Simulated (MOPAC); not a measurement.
**C4H4OSe (SMILES Oc1ccc[se]1) at PM7**

Aim: the adiabatic ionisation energy of C4H4OSe at PM7, from 2 runs. 

The calculation is run with MOPAC 23.2.5.

10 further runs of the same task are left out: 1 that didn't finish, 9 set aside as unsound or not needed.

## (1) Starting point

C4H4OSe: 10 atoms, total charge 0, spin state singlet. SMILES: `Oc1ccc[se]1`. All atoms were displaced at random from a relaxed shape. The run starts from this shape.

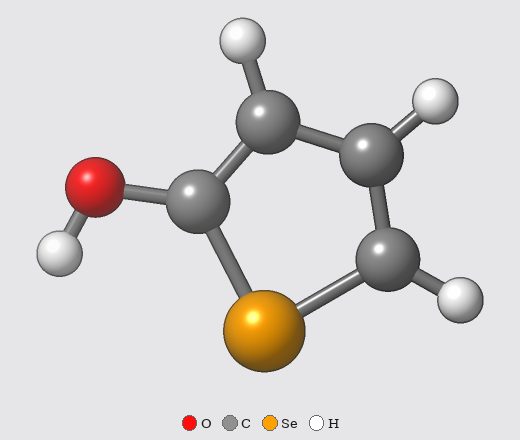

Viewed from a chosen angle; oxygen red, carbon grey, selenium orange, hydrogen white.

## (2) A geometry optimisation at PM7

job.mop reads:

```
PM7 BONDS CYCLES=300 MULLIK DISP GNORM=0.05 AUX(PRECISION=6) T=10M THREADS=1
C4H4OSe, PM7
Oc1ccc[se]1
O -0.991694 1 -2.074244 1 -0.569606 1
C -0.476842 1 -0.855718 1 -0.356454 1
C 0.283491 1 -0.536705 1 0.734718 1
C 0.725516 1 0.797018 1 0.747176 1
C 0.311076 1 1.582190 1 -0.281692 1
Se -0.712908 1 0.624113 1 -1.481663 1
H -1.504616 1 -2.089328 1 -1.395796 1
H 0.495739 1 -1.279634 1 1.514737 1
H 1.313175 1 1.199193 1 1.558685 1
H 0.548284 1 2.614895 1 -0.462585 1
```

The run is started by

```bash
mopac job.mop
```

job.out:

```text
MOPAC v23.2.5
PM7 CALCULATION RESULTS
[...]
 *  GNORM      - EXIT WHEN GRADIENT NORM DROPS BELOW 0.050
[...]
           Empirical Formula: C4 H4 O Se  =    10 atoms
      MOLECULAR POINT GROUP   :   Cs
[...]
 CYCLE:     1 TIME:   0.004 TIME LEFT: 10.00M  GRAD.:    78.698 HEAT: -4.761738
[...]
 CYCLE:    28 TIME:   0.000 TIME LEFT: 10.00M  GRAD.:     0.048 HEAT: -7.244355
[...]
     SCF FIELD WAS ACHIEVED
[...]
                              SUM =         -7.24435 KCAL/MOL = FINAL HEAT OF FORMATION
          TOTAL ENERGY            =       -998.67698 EV
          ELECTRONIC ENERGY       =      -3416.36145 EV
          CORE-CORE REPULSION     =       2417.68448 EV
          COSMO AREA              =        127.18 SQUARE ANGSTROMS
          COSMO VOLUME            =        117.82 CUBIC ANGSTROMS
          GRADIENT NORM           =          0.04792          =       0.01515 PER ATOM
          IONIZATION POTENTIAL    =          8.515336 EV
          HOMO LUMO ENERGIES (EV) =         -8.515 -0.154
          NO. OF FILLED LEVELS    =         16
          MOLECULAR WEIGHT        =        147.0350         POINT GROUP:  Cs
[...]
                             CARTESIAN COORDINATES
   1    O       -0.982486576    -2.089787223    -0.544515601
   2    C       -0.482502924    -0.862348982    -0.351357953
   3    C        0.274104243    -0.561065495     0.731772575
   4    C        0.723703384     0.812389733     0.767220528
   5    C        0.337642215     1.591997123    -0.261806555
   6   Se       -0.726657292     0.642821554    -1.518104465
   7    H       -1.514302440    -2.151935431    -1.374081881
   8    H        0.533187965    -1.260853055     1.511405360
   9    H        1.336054536     1.154521899     1.594978373
  10    H        0.549147628     2.619795451    -0.439946796
           Empirical Formula: C4 H4 O Se  =    10 atoms
[...]
              NET ATOMIC CHARGES AND DIPOLE CONTRIBUTIONS
  ATOM NO.   TYPE          CHARGE      No. of ELECS.   s-Pop       p-Pop
    1          O          -0.435280        6.4353     1.82799     4.60729
    2          C           0.104529        3.8955     1.14203     2.75344
    3          C          -0.318077        4.3181     1.07328     3.24480
    4          C          -0.090525        4.0905     1.08267     3.00786
    5          C          -0.350742        4.3507     1.10817     3.24257
    6         Se           0.255127        5.7449     1.94329     3.80159
    7          H           0.328105        0.6719     0.67190
    8          H           0.179946        0.8201     0.82005
    9          H           0.159338        0.8407     0.84066
   10          H           0.167580        0.8324     0.83242
 DIPOLE           X         Y         Z       TOTAL
 POINT-CHG.    -0.842     1.057    -1.901     2.333
 HYBRID         0.165    -0.583     0.568     0.830
 SUM           -0.677     0.474    -1.334     1.569
[...]
 * JOB ENDED NORMALLY *
[...]
```

Run time: 0.08 s. Hardware: 1 thread of Arm Neoverse V1, shared host.

Steps, from the record of the run:

| step | energy from the first frame kept (eV) | largest force (eV/Å) |
| --- | --- | --- |
| 0 | 0.0000 | 2.2053 |
| 2 | -0.0687 | 1.4569 |
| 4 | -0.0839 | 0.8425 |
| 6 | -0.0980 | 0.5478 |
| 8 | -0.1018 | 0.3399 |
| 10 | -0.1039 | 0.2923 |
| 12 | -0.1066 | 0.1144 |
| 14 | -0.1075 | 0.0502 |
| 16 | -0.1076 | 0.0144 |
| 18 | -0.1076 | 0.0054 |
| 20 | -0.1076 | 0.0038 |
| 22 | -0.1076 | 0.0045 |
| 24 | -0.1077 | 0.0023 |
| 26 | -0.1077 | 0.0012 |
| 27 | -0.1077 | 0.0010 |

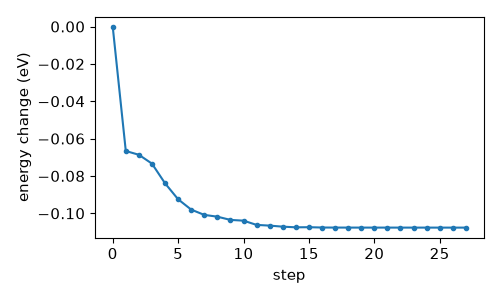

Energy along the run.

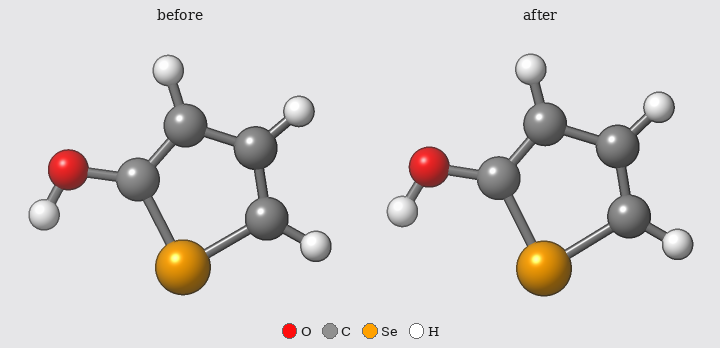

Before and after, at one scale.

After the run. Bond lengths: O1–C2 1.339 Å, C2–C3 1.355 Å, C3–C4 1.446 Å, C4–C5 1.347 Å, C2–Se6 1.920 Å, C5–Se6 1.901 Å, O1–H7 0.987 Å, C3–H8 1.079 Å, C4–H9 1.085 Å, C5–H10 1.064 Å. Some angles: O1–C2–C3 121.8°, O1–C2–Se6 125.7°, C3–C2–Se6 112.5°, C2–C3–C4 113.9°, C3–C4–C5 116.2°, C4–C5–Se6 112.1°, C2–Se6–C5 85.3°, C2–O1–H7 112.3°, C2–C3–H8 124.6°, C4–C3–H8 121.6°.

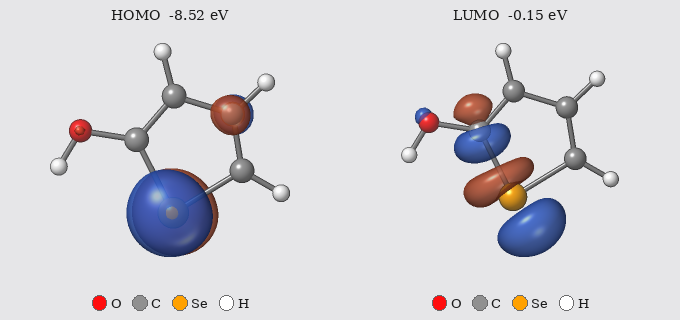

Frontier orbitals of this run, surfaces at ±0.2 Å^-3/2.

## (3) The doublet cation: a geometry optimisation at PM7

input.mop reads:

```
CYCLES=300 CHARGE=1 DOUBLET DISP GNORM=0.05 PM7 AUX(PRECISION=6) THREADS=1
C4H4OSe

O -0.982487 1 -2.089787 1 -0.544516 1
C -0.482503 1 -0.862349 1 -0.351358 1
C 0.274104 1 -0.561065 1 0.731773 1
C 0.723703 1 0.812390 1 0.767221 1
C 0.337642 1 1.591997 1 -0.261807 1
Se -0.726657 1 0.642822 1 -1.518104 1
H -1.514302 1 -2.151935 1 -1.374082 1
H 0.533188 1 -1.260853 1 1.511405 1
H 1.336055 1 1.154522 1 1.594978 1
H 0.549148 1 2.619795 1 -0.439947 1
```

The run is started by

```bash
mopac input.mop
```

input.out:

```text
MOPAC v23.2.5
PM7 CALCULATION RESULTS
[...]
 *  GNORM      - EXIT WHEN GRADIENT NORM DROPS BELOW 0.050
[...]
           Empirical Formula: C4 H4 O Se  =    10 atoms
      MOLECULAR POINT GROUP   :   Cs
[...]
 CYCLE:     1 TIME:   0.031 TIME LEFT:  2.00D  GRAD.:    56.813 HEAT:  185.9301
[...]
 CYCLE:    37 TIME:   0.000 TIME LEFT:  2.00D  GRAD.:     0.046 HEAT:  177.6654
[...]
     SCF FIELD WAS ACHIEVED
[...]
                              SUM =        177.66538 KCAL/MOL = FINAL HEAT OF FORMATION
          TOTAL ENERGY            =       -990.65894 EV
          ELECTRONIC ENERGY       =      -3407.78558 EV
          CORE-CORE REPULSION     =       2417.12664 EV
          COSMO AREA              =        127.53 SQUARE ANGSTROMS
          COSMO VOLUME            =        118.10 CUBIC ANGSTROMS
          GRADIENT NORM           =          0.04622          =       0.01462 PER ATOM
          IONIZATION POTENTIAL    =         13.192031 EV
          ALPHA SOMO LUMO (EV)    =        -13.192 -5.887
          BETA  SOMO LUMO (EV)    =        -13.378 -6.947
          NO. OF ALPHA ELECTRONS  =         16
          NO. OF BETA  ELECTRONS  =         15
          MOLECULAR WEIGHT        =        147.0350         POINT GROUP:  Cs
[...]
                             CARTESIAN COORDINATES
   1    O       -0.948716041    -2.068473197    -0.498592188
   2    C       -0.510447003    -0.851977541    -0.402362821
   3    C        0.289246890    -0.550148825     0.751674840
   4    C        0.724272737     0.766310345     0.791846924
   5    C        0.320892375     1.567191458    -0.275907545
   6   Se       -0.732457101     0.670618362    -1.542339035
   7    H       -1.511539961    -2.259187276    -1.322079273
   8    H        0.519665882    -1.299506666     1.510093008
   9    H        1.344574634     1.152126658     1.608646982
  10    H        0.568219299     2.608365179    -0.401736142
           Empirical Formula: C4 H4 O Se  =    10 atoms
[...]
              NET ATOMIC CHARGES AND DIPOLE CONTRIBUTIONS
  ATOM NO.   TYPE          CHARGE      No. of ELECS.   s-Pop       p-Pop
    1          O          -0.276019        6.2760     1.82780     4.44822
    2          C           0.123366        3.8766     1.23049     2.64614
    3          C          -0.164234        4.1642     1.11290     3.05133
    4          C          -0.119625        4.1196     1.09319     3.02643
    5          C          -0.232546        4.2325     1.16429     3.06826
    6         Se           0.682849        5.3172     1.95325     3.36390
    7          H           0.365239        0.6348     0.63476
    8          H           0.214366        0.7856     0.78563
    9          H           0.209345        0.7907     0.79066
   10          H           0.197258        0.8027     0.80274
 DIPOLE           X         Y         Z       TOTAL
 POINT-CHG.    -0.645    -0.012    -1.050     1.232
 HYBRID         0.267    -0.739     0.814     1.131
 SUM           -0.378    -0.751    -0.236     0.874
[...]
 * JOB ENDED NORMALLY *
[...]
```

It took 0.16 s on 1 thread of Arm Neoverse V1, shared host.

Step by step:

| step | energy from the first frame kept (eV) | largest force (eV/Å) |
| --- | --- | --- |
| 0 | 0.0000 | 1.4435 |
| 2 | -0.1476 | 2.9325 |
| 4 | -0.3134 | 0.8422 |
| 6 | -0.3305 | 1.1622 |
| 8 | -0.3499 | 0.3533 |
| 10 | -0.3534 | 0.1422 |
| 12 | -0.3574 | 0.0998 |
| 14 | -0.3580 | 0.0452 |
| 16 | -0.3582 | 0.0349 |
| 18 | -0.3583 | 0.0072 |
| 20 | -0.3583 | 0.0058 |
| 22 | -0.3583 | 0.0106 |
| 24 | -0.3584 | 0.0081 |
| 26 | -0.3584 | 0.0037 |
| 28 | -0.3584 | 0.0020 |
| 30 | -0.3584 | 0.0021 |
| 32 | -0.3584 | 0.0012 |
| 34 | -0.3584 | 0.0016 |
| 36 | -0.3584 | 0.0012 |

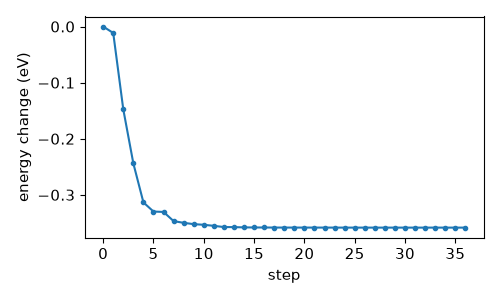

Energy along the run.

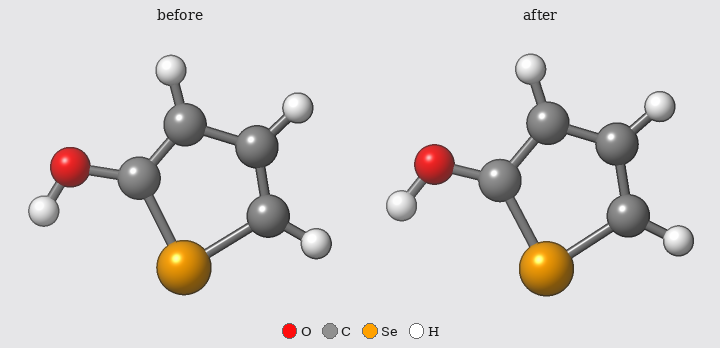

Before and after, at one scale.

After the run. Bond lengths: O1–C2 1.297 Å, C2–C3 1.436 Å, C3–C4 1.387 Å, C4–C5 1.394 Å, C2–Se6 1.915 Å, C5–Se6 1.875 Å, O1–H7 1.016 Å, C3–H8 1.091 Å, C4–H9 1.096 Å, C5–H10 1.078 Å. Some angles: O1–C2–C3 116.4°, O1–C2–Se6 131.5°, C3–C2–Se6 112.1°, C2–C3–C4 113.4°, C3–C4–C5 115.6°, C4–C5–Se6 113.9°, C2–Se6–C5 85.0°, C2–O1–H7 115.1°, C2–C3–H8 122.1°, C4–C3–H8 124.4°.

## (4) Outcome

At PM7:

```
                                                               quantity           value
                                    run 1, PM7: total energy at the end    -36.70070 Eh
                                              run 1, PM7: dipole moment          1.57 D
                                                run 1, PM7: HOMO energy        -8.52 eV
                                                run 1, PM7: LUMO energy        -0.15 eV
                                              run 1, PM7: HOMO–LUMO gap         8.36 eV
                                          run 1, PM7: dispersion energy    -1.69 kJ/mol
                                          run 1, PM7: heat of formation   -7.2 kcal/mol
                                doublet cation: total energy at the end    -36.40604 Eh
                             doublet cation: HOMO energy (over α and β)       -13.19 eV
                             doublet cation: LUMO energy (over α and β)        -6.95 eV
                                      doublet cation: dispersion energy    -1.65 kJ/mol
                                      doublet cation: heat of formation  177.7 kcal/mol
                                                   doublet cation: ⟨S²⟩           0.819
adiabatic ionisation energy (to the doublet cation, no zero-point term)        8.018 eV
```

What this shows: The adiabatic ionisation energy (to the doublet cation, no zero-point term) is 8.02 eV (774 kJ/mol). The optimisation (run 1, PM7) took 27 steps and changed the energy by -0.108 eV. The optimisation (doublet cation) took 36 steps and changed the energy by -0.358 eV.
